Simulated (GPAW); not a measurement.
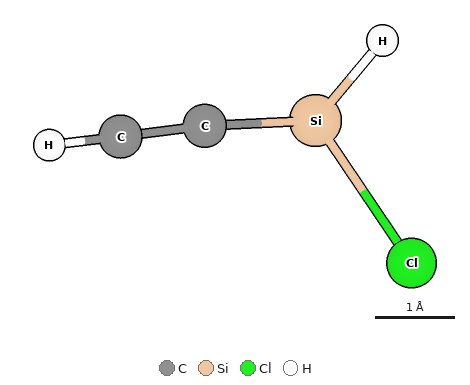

Fig. 1: The input geometry (ball-and-stick view, seen at a tilt). Bond lengths as drawn: Cl–Si 2.31 Å, C–C 1.21 Å, C–H 1.06 Å, C–Si 1.86 Å and H–Si 1.50 Å.

## C$_{2}$H$_{2}$ClSi (charge −1): property calculation

The run: property calculation of C$_{2}$H$_{2}$ClSi, charge −1. Method and program: PBE/dzp, RKS, scalar-relativistic datasets (GPAW 26.7.0).

The geometry comes from this level: GFN2-xTB.

**Input (run_sp.py)**
```python
from ase.io import read
from gpaw import GPAW

# Atomic positions
molecule = read('run.xyz')
molecule.center(vacuum=5.5)

# Ground state
calculator = GPAW(mode='lcao',
                  h=0.18,
                  maxiter=150,
                  basis='dzp',
                  xc='PBE',
                  charge=-1,
                  txt='-')
molecule.calc = calculator

energy = molecule.get_potential_energy()
print(f'Energy                  {energy:.5f} eV')
forces = molecule.get_forces()
print('Forces (eV/Ang)')
for symbol, f in zip(molecule.symbols, forces):
    print(f'{symbol:2} {f[0]:9.4f} {f[1]:9.4f} {f[2]:9.4f}')
homo, lumo = calculator.get_homo_lumo()
print(f'HOMO = {homo:.3f} eV')
print(f'LUMO: {lumo:.3f} eV')
print(f'Gap: {lumo - homo:.3f} eV')
```

**File run.xyz**
```
6

C      0.758700     0.541450    -1.456510
C      0.250300     0.345680    -0.379210
Si    -0.094570     0.107390     1.437140
Cl    -0.513450    -2.167770     1.399230
H      1.141620     0.692060    -2.430770
H     -1.542600     0.481190     1.430120
```

Run on 1 thread of AMD EPYC (Zen 3), 189 GiB of memory available, shared host.

Run as:
```bash
python3 run_sp.py
```

**Output**
```
__  _  _
 | _ |_)|_||  |
 |__||  | ||/\| - 26.7.0

units:  Angstrom and eV
cores:  1
OpenMP: False

Versions:
  Python: 3.12.14
  ASE:    3.29.0
  Numpy:  2.5.5
  Scipy:  1.18.1
  Libxc:  7.0.0

Input parameters:
  mode=LCAO(),
  basis={'default': 'dzp'},
  charge=-1,
  h=0.18,
  maxiter=150,
  xc=XC(name='PBE')
          .---------------------------------.
         /|                                 |
        / |                                 |
       /  |                                 |
      /   |                                 |
     /    |                                 |
    /     |                                 |
   /      |                                 |
  /       |                                 |
 *        |                                 |
 |        |         H                       |
 |        |            Si                   |
 |        |          Cl                     |
 |        |             C                   |
 |        |               C                 |
 |        |                H                |
 |        |                                 |
 |        |                                 |
 |        .---------------------------------.
 |       /                                 /
 |      /                                 /
 |     /                                 /
 |    /                                 /
 |   /                                 /
 |  /                                 /
 | /                                 /
 |/                                 /
 *---------------------------------*

Atoms  # Å, Bohr magnetons
|   | symbol |        x |        y |        z |    initial magnetic moments |
|---|--------|----------|----------|----------|-----------------------------|
| 0 |      C | 7.801300 | 8.209220 | 6.474260 | ( 0.0000,  0.0000,  0.0000) |
| 1 |      C | 7.292900 | 8.013450 | 7.551560 | ( 0.0000,  0.0000,  0.0000) |
| 2 |     Si | 6.948030 | 7.775160 | 9.367910 | ( 0.0000,  0.0000,  0.0000) |
| 3 |     Cl | 6.529150 | 5.500000 | 9.330000 | ( 0.0000,  0.0000,  0.0000) |
| 4 |      H | 8.184220 | 8.359830 | 5.500000 | ( 0.0000,  0.0000,  0.0000) |
| 5 |      H | 5.500000 | 8.148960 | 9.360890 | ( 0.0000,  0.0000,  0.0000) |

Unit cell  # Å
| periodic |         x |         y |         z |   lengths |    angles |
|----------|-----------|-----------|-----------|-----------|-----------|
|       no | 13.684220 |  0.000000 |  0.000000 | 13.684220 | 90.000000 |
|       no |  0.000000 | 13.859830 |  0.000000 | 13.859830 | 90.000000 |
|       no |  0.000000 |  0.000000 | 14.867910 | 14.867910 | 90.000000 |

Number of symmetries: 1
Symmetry operations  # r_c * U_cc + t_c -> r_c
|   | kind |            matrix            |
|---|------|------------------------------|
| 0 |  E   |  1, 0, 0,  0, 1, 0,  0, 0, 1 |

BZ-sampling:
  Number of BZ points: 1
  Number of IBZ points: 1

  Monkhorst-Pack size: [1, 1, 1]
  Monkhorst-Pack shift: [0, 0, 0]

K-points  # in reciprocal-cell coordinates
|   |                                coordinates |     weight |
|---|--------------------------------------------|------------|
| 0 | (  0.00000000,   0.00000000,   0.00000000) | 1.00000000 |

basis functions: 62
Spin-components: 1 (collinear spins)
Bands:           18
Projectors:      26
Spin-degeneracy: 2
Datatype:        <class 'float'>

  Storage: CPU
  Wave functions: 8_928 bytes (8_928 per core)

Parallelization:
  kpt:    1
  domain: 1
  band:   1

Density:
  Valence electrons: 21.0
  Components: 1
  Grid points: [76 76 84]
  Charge: -1.0  # |e|

Potential:
  Grid points: [76 76 84]

species:
  C:
    name:    Carbon
    Z:       6.0
    valence: 4
    core:    2
    charge:  0.0  # [|e|]
    file:    C.PBE.gz
    compensation charges:
      type: gauss
      rc: 0.20  # [Å]
      lmax: 2
    cutoffs:
      filter: 1.14  # [Å]
      core: 1.14  # [Å]
    projectors
    | kind |    occ | energy [eV] | rcut [Å] |
    |------|--------|-------------|----------|
    |   2s |  2.000 |     -13.751 |    0.635 |
    |   2p |  2.000 |      -5.284 |    0.635 |
    |    s |        |      13.461 |    0.635 |
    |    p |        |      21.927 |    0.635 |
    |    d |        |       0.000 |    0.635 |

    LCAO basis set for C:
      Name: dzp
      File: C.dzp.basis.gz
      Number of radial functions: 5
      Number of spherical harmonics: 13
        l=0, rc=5.5469 Bohr: 2s-sz confined orbital
        l=1, rc=6.6719 Bohr: 2p-sz confined orbital
        l=0, rc=3.0312 Bohr: 2s-dz split-valence wave
        l=1, rc=3.7500 Bohr: 2p-dz split-valence wave
        l=2, rc=6.6719 Bohr: d-type Gaussian polarization
      Number of RI-basis functions 0

  Si:
    name:    Silicon
    Z:       14.0
    valence: 4
    core:    10
    charge:  0.0  # [|e|]
    file:    Si.PBE.gz
    compensation charges:
      type: gauss
      rc: 0.33  # [Å]
      lmax: 2
    cutoffs:
      filter: 1.86  # [Å]
      core: 2.06  # [Å]
    projectors
    | kind |    occ | energy [eV] | rcut [Å] |
    |------|--------|-------------|----------|
    |   3s |  2.000 |     -10.812 |    1.058 |
    |   3p |  2.000 |      -4.081 |    1.058 |
    |    s |        |      16.399 |    1.058 |
    |    p |        |      23.130 |    1.058 |
    |    d |        |       0.000 |    1.058 |

    LCAO basis set for Si:
      Name: dzp
      File: Si.dzp.basis.gz
      Number of radial functions: 5
      Number of spherical harmonics: 13
        l=0, rc=6.8594 Bohr: 3s-sz confined orbital
        l=1, rc=9.0625 Bohr: 3p-sz confined orbital
        l=0, rc=3.8906 Bohr: 3s-dz split-valence wave
        l=1, rc=5.2344 Bohr: 3p-dz split-valence wave
        l=2, rc=9.0625 Bohr: d-type Gaussian polarization
      Number of RI-basis functions 0

  Cl:
    name:    Chlorine
    Z:       17.0
    valence: 7
    core:    10
    charge:  0.0  # [|e|]
    file:    Cl.PBE.gz
    compensation charges:
      type: gauss
      rc: 0.25  # [Å]
      lmax: 2
    cutoffs:
      filter: 1.40  # [Å]
      core: 1.49  # [Å]
    projectors
    | kind |    occ | energy [eV] | rcut [Å] |
    |------|--------|-------------|----------|
    |   3s |  2.000 |     -20.689 |    0.794 |
    |   3p |  5.000 |      -8.594 |    0.794 |
    |    s |        |       6.523 |    0.794 |
    |    p |        |      18.617 |    0.794 |
    |    d |        |       0.000 |    0.794 |

    LCAO basis set for Cl:
      Name: dzp
      File: Cl.dzp.basis.gz
      Number of radial functions: 5
      Number of spherical harmonics: 13
        l=0, rc=5.1719 Bohr: 3s-sz confined orbital
        l=1, rc=6.2656 Bohr: 3p-sz confined orbital
        l=0, rc=2.8281 Bohr: 3s-dz split-valence wave
        l=1, rc=3.5156 Bohr: 3p-dz split-valence wave
        l=2, rc=6.2656 Bohr: d-type Gaussian polarization
      Number of RI-basis functions 0

  H:
    name:    Hydrogen
    Z:       1.0
    valence: 1
    core:    0
    charge:  0.0  # [|e|]
    file:    H.PBE.gz
    compensation charges:
      type: gauss
      rc: 0.15  # [Å]
      lmax: 2
    cutoffs:
      filter: 0.85  # [Å]
      core: 0.53  # [Å]
    projectors
    | kind |    occ | energy [eV] | rcut [Å] |
    |------|--------|-------------|----------|
    |   1s |  1.000 |      -6.494 |    0.476 |
    |    s |        |      20.717 |    0.476 |
    |    p |        |       0.000 |    0.476 |

    LCAO basis set for H:
      Name: dzp
      File: H.dzp.basis.gz
      Number of radial functions: 3
      Number of spherical harmonics: 5
        l=0, rc=6.4219 Bohr: 1s-sz confined orbital
        l=0, rc=3.6094 Bohr: 1s-dz split-valence wave
        l=1, rc=6.4219 Bohr: p-type Gaussian polarization
      Number of RI-basis functions 0

Reference energy: -22521.530201  # eV

eigensolver:
  <gpaw.new.lcao.eigensolver.LCAOEigensolver object at 0x7f857b310e00>
density mixing:
  MSR1-Mixer
  Pratt-step length: 0.05
  Maximum mixing coefficient: 0.75
  Old densities: 10
  SVD Regularization: 0.005
  Good broyden scale: 1.0
  Trust region scale: 1.0
  Backstep threshold: 4.0
  History deletion threshold: 6.0
  Fourier metric: weight=20.0, sigma=0.015

occupation numbers:
  # Zero width

FastPoissonSolver using
    Stencil: 6*3+1=19 point O(h^6) finite-difference Laplacian
    FFT axes: []
    FST axes: [np.int64(0), np.int64(1), np.int64(2)]

xc functional:
  name: PBE with 2 nearest neighbor stencil
interpolation: tri-quintic # 5. degree polynomial

          .---------------------------------.
         /|                                 |
        / |                                 |
       /  |                                 |
      /   |                                 |
     /    |                                 |
    /     |                                 |
   /      |                                 |
  /       |                                 |
 *        |                                 |
 |        |         H                       |
 |        |            Si                   |
 |        |          Cl                     |
 |        |             C                   |
 |        |               C                 |
 |        |                H                |
 |        |                                 |
 |        |                                 |
 |        .---------------------------------.
 |       /                                 /
 |      /                                 /
 |     /                                 /
 |    /                                 /
 |   /                                 /
 |  /                                 /
 | /                                 /
 |/                                 /
 *---------------------------------*

Atoms  # Å, Bohr magnetons
|   | symbol |        x |        y |        z |    initial magnetic moments |
|---|--------|----------|----------|----------|-----------------------------|
| 0 |      C | 7.801300 | 8.209220 | 6.474260 | ( 0.0000,  0.0000,  0.0000) |
| 1 |      C | 7.292900 | 8.013450 | 7.551560 | ( 0.0000,  0.0000,  0.0000) |
| 2 |     Si | 6.948030 | 7.775160 | 9.367910 | ( 0.0000,  0.0000,  0.0000) |
| 3 |     Cl | 6.529150 | 5.500000 | 9.330000 | ( 0.0000,  0.0000,  0.0000) |
| 4 |      H | 8.184220 | 8.359830 | 5.500000 | ( 0.0000,  0.0000,  0.0000) |
| 5 |      H | 5.500000 | 8.148960 | 9.360890 | ( 0.0000,  0.0000,  0.0000) |

Unit cell  # Å
| periodic |         x |         y |         z |   lengths |    angles |
|----------|-----------|-----------|-----------|-----------|-----------|
|       no | 13.684220 |  0.000000 |  0.000000 | 13.684220 | 90.000000 |
|       no |  0.000000 | 13.859830 |  0.000000 | 13.859830 | 90.000000 |
|       no |  0.000000 |  0.000000 | 14.867910 | 14.867910 | 90.000000 |

Number of symmetries: 1
Symmetry operations  # r_c * U_cc + t_c -> r_c
|   | kind |            matrix            |
|---|------|------------------------------|
| 0 |  E   |  1, 0, 0,  0, 1, 0,  0, 0, 1 |

BZ-sampling:
  Number of BZ points: 1
  Number of IBZ points: 1

  Monkhorst-Pack size: [1, 1, 1]
  Monkhorst-Pack shift: [0, 0, 0]

K-points  # in reciprocal-cell coordinates
|   |                                coordinates |     weight |
|---|--------------------------------------------|------------|
| 0 | (  0.00000000,   0.00000000,   0.00000000) | 1.00000000 |

basis functions: 62
Spin-components: 1 (collinear spins)
Bands:           18
Projectors:      26
Spin-degeneracy: 2
Datatype:        <class 'float'>

  Storage: CPU
  Wave functions: 8_928 bytes (8_928 per core)

Parallelization:
  kpt:    1
  domain: 1
  band:   1

Density:
  Valence electrons: 21.0
  Components: 1
  Grid points: [76 76 84]
  Charge: -1.0  # |e|

Potential:
  Grid points: [76 76 84]

species:
  C:
    name:    Carbon
    Z:       6.0
    valence: 4
    core:    2
    charge:  0.0  # [|e|]
    file:    C.PBE.gz
    compensation charges:
      type: gauss
      rc: 0.20  # [Å]
      lmax: 2
    cutoffs:
      filter: 1.14  # [Å]
      core: 1.14  # [Å]
    projectors
    | kind |    occ | energy [eV] | rcut [Å] |
    |------|--------|-------------|----------|
    |   2s |  2.000 |     -13.751 |    0.635 |
    |   2p |  2.000 |      -5.284 |    0.635 |
    |    s |        |      13.461 |    0.635 |
    |    p |        |      21.927 |    0.635 |
    |    d |        |       0.000 |    0.635 |

    LCAO basis set for C:
      Name: dzp
      File: C.dzp.basis.gz
      Number of radial functions: 5
      Number of spherical harmonics: 13
        l=0, rc=5.5469 Bohr: 2s-sz confined orbital
        l=1, rc=6.6719 Bohr: 2p-sz confined orbital
        l=0, rc=3.0312 Bohr: 2s-dz split-valence wave
        l=1, rc=3.7500 Bohr: 2p-dz split-valence wave
        l=2, rc=6.6719 Bohr: d-type Gaussian polarization
      Number of RI-basis functions 0

  Si:
    name:    Silicon
    Z:       14.0
    valence: 4
    core:    10
    charge:  0.0  # [|e|]
    file:    Si.PBE.gz
    compensation charges:
      type: gauss
      rc: 0.33  # [Å]
      lmax: 2
    cutoffs:
      filter: 1.86  # [Å]
      core: 2.06  # [Å]
    projectors
    | kind |    occ | energy [eV] | rcut [Å] |
    |------|--------|-------------|----------|
    |   3s |  2.000 |     -10.812 |    1.058 |
    |   3p |  2.000 |      -4.081 |    1.058 |
    |    s |        |      16.399 |    1.058 |
    |    p |        |      23.130 |    1.058 |
    |    d |        |       0.000 |    1.058 |

    LCAO basis set for Si:
      Name: dzp
      File: Si.dzp.basis.gz
      Number of radial functions: 5
      Number of spherical harmonics: 13
        l=0, rc=6.8594 Bohr: 3s-sz confined orbital
        l=1, rc=9.0625 Bohr: 3p-sz confined orbital
        l=0, rc=3.8906 Bohr: 3s-dz split-valence wave
        l=1, rc=5.2344 Bohr: 3p-dz split-valence wave
        l=2, rc=9.0625 Bohr: d-type Gaussian polarization
      Number of RI-basis functions 0

  Cl:
    name:    Chlorine
    Z:       17.0
    valence: 7
    core:    10
    charge:  0.0  # [|e|]
    file:    Cl.PBE.gz
    compensation charges:
      type: gauss
      rc: 0.25  # [Å]
      lmax: 2
    cutoffs:
      filter: 1.40  # [Å]
      core: 1.49  # [Å]
    projectors
    | kind |    occ | energy [eV] | rcut [Å] |
    |------|--------|-------------|----------|
    |   3s |  2.000 |     -20.689 |    0.794 |
    |   3p |  5.000 |      -8.594 |    0.794 |
    |    s |        |       6.523 |    0.794 |
    |    p |        |      18.617 |    0.794 |
    |    d |        |       0.000 |    0.794 |

    LCAO basis set for Cl:
      Name: dzp
      File: Cl.dzp.basis.gz
      Number of radial functions: 5
      Number of spherical harmonics: 13
        l=0, rc=5.1719 Bohr: 3s-sz confined orbital
        l=1, rc=6.2656 Bohr: 3p-sz confined orbital
        l=0, rc=2.8281 Bohr: 3s-dz split-valence wave
        l=1, rc=3.5156 Bohr: 3p-dz split-valence wave
        l=2, rc=6.2656 Bohr: d-type Gaussian polarization
      Number of RI-basis functions 0

  H:
    name:    Hydrogen
    Z:       1.0
    valence: 1
    core:    0
    charge:  0.0  # [|e|]
    file:    H.PBE.gz
    compensation charges:
      type: gauss
      rc: 0.15  # [Å]
      lmax: 2
    cutoffs:
      filter: 0.85  # [Å]
      core: 0.53  # [Å]
    projectors
    | kind |    occ | energy [eV] | rcut [Å] |
    |------|--------|-------------|----------|
    |   1s |  1.000 |      -6.494 |    0.476 |
    |    s |        |      20.717 |    0.476 |
    |    p |        |       0.000 |    0.476 |

    LCAO basis set for H:
      Name: dzp
      File: H.dzp.basis.gz
      Number of radial functions: 3
      Number of spherical harmonics: 5
        l=0, rc=6.4219 Bohr: 1s-sz confined orbital
        l=0, rc=3.6094 Bohr: 1s-dz split-valence wave
        l=1, rc=6.4219 Bohr: p-type Gaussian polarization
      Number of RI-basis functions 0

Reference energy: -22521.530201  # eV

eigensolver:
  <gpaw.new.lcao.eigensolver.LCAOEigensolver object at 0x7f856df95df0>
density mixing:
  MSR1-Mixer
  Pratt-step length: 0.05
  Maximum mixing coefficient: 0.75
  Old densities: 10
  SVD Regularization: 0.005
  Good broyden scale: 1.0
  Trust region scale: 1.0
  Backstep threshold: 4.0
  History deletion threshold: 6.0
  Fourier metric: weight=20.0, sigma=0.015

occupation numbers:
  # Zero width

FastPoissonSolver using
    Stencil: 6*3+1=19 point O(h^6) finite-difference Laplacian
    FFT axes: []
    FST axes: [np.int64(0), np.int64(1), np.int64(2)]

xc functional:
  name: PBE with 2 nearest neighbor stencil
interpolation: tri-quintic # 5. degree polynomial

Initialization done in: 34.333 s

convergence criteria:
- Maximum [total energy] change in last 3 cyles: 0.0005 eV / valence electron
- Maximum integral of absolute [dens]ity change: 0.0001 electrons / valence electron
- Maximum integral of absolute [eigenst]ate change: 4e-08 eV^2 / valence electron
maximum number of iterations: 150

SCF iterations
|iter     |     time |      energy | eigst |  dens |
|---------|----------|-------------|-------|-------|
|iter:   1| 00:00:34 |  -30.833989 |      c|       |
|iter:   2| 00:00:38 |  -30.703361 |      c| -0.86 |
|iter:   3| 00:00:41 |  -30.011123 |      c| -0.89 |
|iter:   4| 00:00:45 |  -30.010339 |      c| -1.53 |
|iter:   5| 00:00:48 |  -30.000444 |      c| -1.90 |
|iter:   6| 00:00:51 |  -29.999557 |      c| -2.24 |
|iter:   7| 00:00:54 |  -29.999555c|      c| -3.04 |
|iter:   8| 00:00:57 |  -29.999557c|      c| -3.59 |
|iter:   9| 00:01:00 |  -29.999557c|      c| -4.21c|

Converged in 9 steps
SCF loop duration: 26.142 s (2.905 s/step)
Energy contributions relative to reference atoms: (reference = -22521.530201)

Energy contributions:
  Kinetic:          38.115918
  Coulomb:         -33.194259
  Zero:              0.177034
  External:          0.000000
  Xc:              -35.098251
  Entropy:           0.000000
  Spinorbit:         0.000000
  ----------------------------
  Free energy:     -29.999557
  Extrapolated:    -29.999557

dipole moment: (-6.918408, -7.084083, -8.995857)  # |e|*Ang

Fermi level: 2.206
Eigenvalues  # (at kpt = [0.000, 0.000, 0.000])
| band index |      eig [eV] | occ [0-2] |
|------------|---------------|-----------|
|          0 |       -13.718 |     2.000 |
|        ... |               |           |
|          3 |        -7.137 |     2.000 |
|          4 |        -3.680 |     2.000 |
|          5 |        -3.047 |     2.000 |
|          6 |        -2.274 |     2.000 |
|          7 |        -1.841 |     2.000 |
|          8 |        -1.470 |     2.000 |
|          9 |        -1.302 |     2.000 |
|         10 |         0.704 |     2.000 |
|         11 |         3.709 |     0.000 |
|         12 |         4.883 |     0.000 |
|         13 |         6.124 |     0.000 |
|         14 |         6.350 |     0.000 |
|         15 |         6.786 |     0.000 |
|         16 |         7.649 |     0.000 |
|         17 |        10.199 |     0.000 |

Gap: 3.005 eV
Transition (v -> c):
  (s=0, k=0, n=10, [0.00, 0.00, 0.00]) -> (s=0, k=0, n=11, [0.00, 0.00, 0.00])
No difference between direct/indirect transitions
vacuum-level: 0.000  # V
Energy                  -29.99956 eV

Forces  # eV/Ang
|        x |        y |        z |
|----------|----------|----------|
|  1.11331 |  0.49058 | -2.20957 |  # C    0
| -1.52529 | -0.57030 |  2.77781 |  # C    1
|  0.81451 | -0.66668 |  0.78412 |  # Si   2
|  0.04144 |  0.32404 |  0.05113 |  # Cl   3
|  0.44679 |  0.18409 | -1.17843 |  # H    4
| -0.88941 |  0.25402 | -0.17103 |  # H    5

Force computation time: 0.877  # s
Forces (eV/Ang)
C     1.1133    0.4906   -2.2096
C    -1.5253   -0.5703    2.7778
Si    0.8145   -0.6667    0.7841
Cl    0.0414    0.3240    0.0511
H     0.4468    0.1841   -1.1784
H    -0.8894    0.2540   -0.1710
HOMO = 0.704 eV
LUMO: 3.709 eV
Gap: 3.005 eV
```

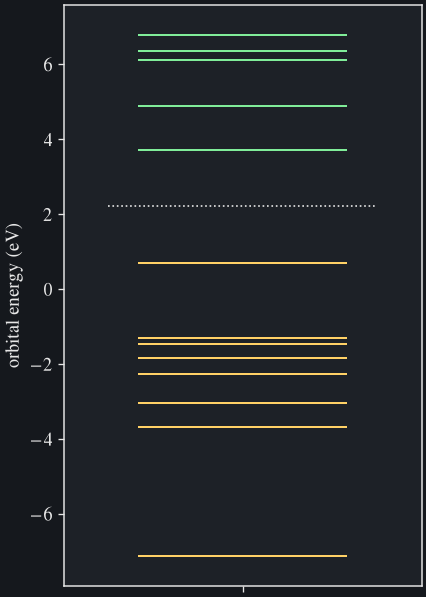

Fig. 2: Orbital energies near the frontier; the dotted line parts filled from empty levels, and levels within 0.02 eV of each other stand side by side. Highest filled 0.70 eV, lowest empty 3.71 eV, 3.01 eV apart.

**Key numbers**

- outcome: converged
- energy relative to the program's reference atoms: −29.9996 eV
- basis functions: 62
- largest force: 3.220 eV/Å
- HOMO: 0.70 eV
- LUMO: 3.71 eV
- wall time: 63 s
- peak memory: 1.2 GiB

**Remarks**

The record of the run, not the program, notes: highest occupied level above vacuum.
